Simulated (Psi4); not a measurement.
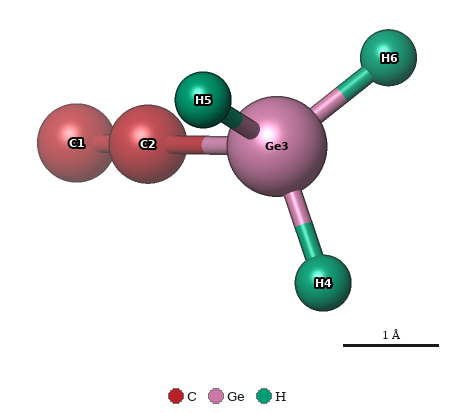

**Figure 1.** The input geometry (ball-and-stick view, seen at a tilt; atoms are numbered from 1 in the order of the input). Sticks mark near contacts. Bond lengths as drawn: C–C 1.21 Å, C–Ge 2.19 Å and Ge–H 1.53 Å.

C2H3Ge: single-point calculation (part 1 of 2)

System: C2H3Ge, multiplicity 2.
Method: MP2/def2-SVP, UHF (Psi4 1.11).

Input file (calc.dat)
```
memory 1600 mb

molecule m {
  0 2
  C      1.182837    -2.218751     1.256081
  C      0.674637    -1.264451     0.710481
  Ge    -0.244200     0.461100    -0.277700
  H     -1.482100    -0.028100    -1.035900
  H      0.783700     1.059700    -1.242900
  H     -0.633000     1.476400     0.801400
  symmetry c1
}

set {
  basis def2-SVP
  reference uhf
  num_frozen_docc 11
}

set reference uhf
set stability_analysis follow
set max_attempts 5
energy('scf')
set stability_analysis none
set guess read
set guess_mix false

e_tot, wfn = energy('mp2', return_wfn=True)
```

Machine: 1 thread of AMD EPYC (Zen 5), 32 GiB of memory available, shared host.

Launched with:
```bash
psi4 calc.dat calc.out -n 1
```

Output
```
Psi4 1.11 release

   => Loading Basis Set <=

    Name: DEF2-SVP
    Role: ORBITAL
    Keyword: BASIS

         ---------------------------------------------------------
                                   SCF
                              UHF Reference
                        1 Threads,   1525 MiB Core
         ---------------------------------------------------------

  ==> Geometry <==

    Molecular point group: c1
    Full point group: C1

    Geometry (in Angstrom), charge = 0, multiplicity = 2:

       Center              X                  Y                   Z               Mass
    ------------   -----------------  -----------------  -----------------  -----------------
         C            1.154144859695    -2.167378850938     1.240410311277    12.000000000000
         C            0.645944859695    -1.213078850938     0.694810311277    12.000000000000
         GE          -0.272892140305     0.512472149062    -0.293370688723    73.921177761000
         H           -1.510792140305     0.023272149062    -1.051570688723     1.007825032230
         H            0.755007859695     1.111072149062    -1.258570688723     1.007825032230
         H           -0.661692140305     1.527772149062     0.785729311277     1.007825032230

  Running in c1 symmetry.

  Rotational constants: A =      2.62999  B =      0.10697  C =      0.10697 [cm^-1]
  Rotational constants: A =  78845.07432  B =   3206.73577  C =   3206.73197 [MHz]
  Nuclear repulsion =  131.210932564094946

  Charge       = 0
  Multiplicity = 2
  Electrons    = 47
  Nalpha       = 24
  Nbeta        = 23

  ==> Algorithm <==

  SCF Algorithm Type is DF.
  DIIS enabled.
  MOM disabled.
  Fractional occupation disabled.
  Guess Type is SAD.
  Energy threshold   = 1.00e-06
  Density threshold  = 1.00e-06
  Integral threshold = 1.00e-12

  ==> Primary Basis <==

  Basis Set: DEF2-SVP
    Blend: DEF2-SVP
    Number of shells: 33
    Number of basis functions: 75
    Number of Cartesian functions: 80
    Spherical Harmonics?: true
    Max angular momentum: 2

   => Loading Basis Set <=

    Name: (DEF2-SVP AUX)
    Role: JKFIT
    Keyword: DF_BASIS_SCF

  ==> Integral Setup <==

  DFHelper Memory: AOs need 0.023 GiB; user supplied 1.118 GiB.
  SCF_SUBTYPE=INCORE selected. In-core MEM_DF algorithm will be used.
  Using in-core AOs.

  ==> MemDFJK: Density-Fitted J/K Matrices <==

    J tasked:                   Yes
    K tasked:                   Yes
    wK tasked:                   No
    Memory [MiB]:              1144
    Algorithm:                 Core
    Schwarz Cutoff:           1E-12
    Mask sparsity (%):       1.3511
    Fitting Condition:        1E-10

   => Auxiliary Basis Set <=

  Basis Set: (DEF2-SVP AUX)
    Blend: DEF2-UNIVERSAL-JKFIT
    Number of shells: 128
    Number of basis functions: 470
    Number of Cartesian functions: 609
    Spherical Harmonics?: true
    Max angular momentum: 5

  Minimum eigenvalue in the overlap matrix is 1.9851027898E-03.
  Reciprocal condition number of the overlap matrix is 4.8798743806E-04.
    Using symmetric orthogonalization.

  ==> Pre-Iterations <==

  SCF Guess: Superposition of Atomic Densities via on-the-fly atomic UHF (no occupation information).

   -------------------------
    Irrep   Nso     Nmo
   -------------------------
     A         75      75
   -------------------------
    Total      75      75
   -------------------------

  ==> Iterations <==

                           Total Energy        Delta E     RMS |[F,P]|

   @DF-UHF iter SAD: -2147.43757463335487   -2.14744e+03   0.00000e+00
   @DF-UHF iter   1: -2151.20382599118966   -3.76625e+00   2.80364e-02 DIIS/ADIIS
   @DF-UHF iter   2: -2151.83888580551911   -6.35060e-01   2.29526e-02 DIIS/ADIIS
   @DF-UHF iter   3: -2152.33293609119255   -4.94050e-01   1.80156e-03 DIIS/ADIIS
   @DF-UHF iter   4: -2152.34100625035308   -8.07016e-03   4.38647e-04 DIIS/ADIIS
   @DF-UHF iter   5: -2152.34289086727313   -1.88462e-03   3.48517e-04 DIIS/ADIIS
   @DF-UHF iter   6: -2152.34418089428300   -1.29003e-03   2.88771e-04 DIIS/ADIIS
   @DF-UHF iter   7: -2152.34667290655671   -2.49201e-03   2.52281e-04 DIIS/ADIIS
   @DF-UHF iter   8: -2152.35152656285118   -4.85366e-03   8.55925e-05 DIIS
   @DF-UHF iter   9: -2152.35132757188285    1.98991e-04   8.11206e-05 DIIS
   @DF-UHF iter  10: -2152.35160798860397   -2.80417e-04   2.97123e-05 DIIS
   @DF-UHF iter  11: -2152.35163321896789   -2.52304e-05   1.39591e-05 DIIS
   @DF-UHF iter  12: -2152.35163655255155   -3.33358e-06   7.48179e-06 DIIS
   @DF-UHF iter  13: -2152.35163887914996   -2.32660e-06   1.03755e-06 DIIS
   @DF-UHF iter  14: -2152.35163891030152   -3.11516e-08   2.41718e-07 DIIS
  Energy and wave function converged.

    Wavefunction stable under totally symmetric rotations.
    Lowest totally symmetric eigenvalue: 0.105751
    Lowest UHF->UHF stability eigenvalues:
       A 0.105751

    Stability analysis over.

  ==> Post-Iterations <==

   @Spin Contamination Metric:   4.118817002E-01
   @S^2 Expected:                7.500000000E-01
   @S^2 Observed:                1.161881700E+00
   @S   Expected:                5.000000000E-01
   @S   Observed:                5.000000000E-01

    Orbital Energies [Eh]
    ---------------------

    Alpha Occupied:

       1A   -405.238053     2A    -52.163613     3A    -46.265738
       4A    -46.264523     5A    -46.264523     6A    -11.279590
       7A    -11.224746     8A     -7.219908     9A     -5.199570
      10A     -5.196834    11A     -5.196834    12A     -1.672722
      13A     -1.671033    14A     -1.671033    15A     -1.667056
      16A     -1.667056    17A     -1.020397    18A     -0.755928
      19A     -0.614680    20A     -0.498970    21A     -0.498960
      22A     -0.485414    23A     -0.430765    24A     -0.430764

    Alpha Virtual:

      25A      0.135075    26A      0.140987    27A      0.140991
      28A      0.184885    29A      0.248139    30A      0.248148
      31A      0.309621    32A      0.417321    33A      0.420047
      34A      0.420050    35A      0.520233    36A      0.555125
      37A      0.559640    38A      0.559647    39A      0.622766
      40A      0.622769    41A      0.688461    42A      0.700891
      43A      0.700893    44A      0.795266    45A      0.936775
      46A      0.936778    47A      0.942742    48A      1.093530
      49A      1.093553    50A      1.217780    51A      1.313639
      52A      1.603750    53A      1.711446    54A      1.711453
      55A      1.803777    56A      1.803780    57A      1.844331
      58A      1.844354    59A      1.863793    60A      2.005265
      61A      2.005278    62A      2.129119    63A      2.158319
      64A      2.158341    65A      2.260114    66A      2.260137
      67A      2.460976    68A      2.769713    69A      2.769748
      70A      2.863132    71A      2.863144    72A      2.971149
      73A      3.063671    74A      3.063703    75A      3.321925

    Beta Occupied:

       1A   -405.237655     2A    -52.163529     3A    -46.265270
       4A    -46.264525     5A    -46.264525     6A    -11.245808
       7A    -11.222696     8A     -7.219197     9A     -5.197750
      10A     -5.196807    11A     -5.196807    12A     -1.672021
      13A     -1.671196    14A     -1.671195    15A     -1.666951
      16A     -1.666951    17A     -0.979920    18A     -0.748949
      19A     -0.537275    20A     -0.502057    21A     -0.502051
      22A     -0.402480    23A     -0.402479

    Beta Virtual:

      24A      0.051367    25A      0.131025    26A      0.161741
      27A      0.161751    28A      0.183517    29A      0.265319
      30A      0.265323    31A      0.304872    32A      0.417761
      33A      0.420243    34A      0.420247    35A      0.549629
      36A      0.549633    37A      0.575782    38A      0.630103
      39A      0.630108    40A      0.667404    41A      0.716453
      42A      0.760955    43A      0.760956    44A      0.782367
      45A      0.915145    46A      0.915147    47A      0.941468
      48A      1.092425    49A      1.092447    50A      1.210572
      51A      1.360379    52A      1.603106    53A      1.721076
      54A      1.721084    55A      1.818656    56A      1.818663
      57A      1.863200    58A      1.877851    59A      1.877872
      60A      2.011193    61A      2.011201    62A      2.129598
      63A      2.164347    64A      2.164365    65A      2.269280
      66A      2.269299    67A      2.509686    68A      2.783485
      69A      2.783520    70A      2.884217    71A      2.884231
      72A      2.973796    73A      3.064728    74A      3.064759
      75A      3.357200

    Final Occupation by Irrep:
              A
    DOCC [    23 ]
    SOCC [     1 ]
    NA   [    24 ]
    NB   [    23 ]

  @DF-UHF Final Energy: -2152.35163891030152

   => Energetics <=

    Nuclear Repulsion Energy =            131.2109325640949464
    One-Electron Energy =               -3258.6282554794215685
    Two-Electron Energy =                 975.0656840050252185
    Total Energy =                      -2152.3516389103015172

  UHF NO Occupations:
  HONO-2 :   22  A 1.8957881
  HONO-1 :   23  A 1.8957875
  HONO-0 :   24  A 1.0000000
  LUNO+0 :   25  A 0.1042125
  LUNO+1 :   26  A 0.1042119
  LUNO+2 :   27  A 0.0074692
  LUNO+3 :   28  A 0.0008588

Computation Completed

Properties will be evaluated at   0.000000,   0.000000,   0.000000 [a0]

Properties computed using the SCF density matrix

 Multipole Moments:

 ------------------------------------------------------------------------------------
     Multipole            Electronic (a.u.)      Nuclear  (a.u.)        Total (a.u.)
 ------------------------------------------------------------------------------------

 L = 1.  Multiply by 2.5417464519 to convert [e a0] to [Debye]
 Dipole X            :         -1.5660771            1.2292922           -0.3367849
 Dipole Y            :          2.9407632           -2.3083401            0.6324231
 Dipole Z            :         -1.6832417            1.3210123           -0.3622294
 Magnitude           :                                                    0.8028656

 ------------------------------------------------------------------------------------

	total time  =          2 seconds =       0.03 minutes

    SCF Algorithm Type (re)set to DF.

   => Loading Basis Set <=

    Name: DEF2-SVP
    Role: ORBITAL
    Keyword: BASIS

         ---------------------------------------------------------
                                   SCF
                              UHF Reference
                        1 Threads,   1525 MiB Core
         ---------------------------------------------------------

  ==> Geometry <==

    Molecular point group: c1
    Full point group: C1

    Geometry (in Angstrom), charge = 0, multiplicity = 2:
```

The Psi4 run behind this (6 atoms in its input) took 3.6 s on one thread of AMD EPYC 9R45 (Zen 5). The machine was shared, so the time is rough.
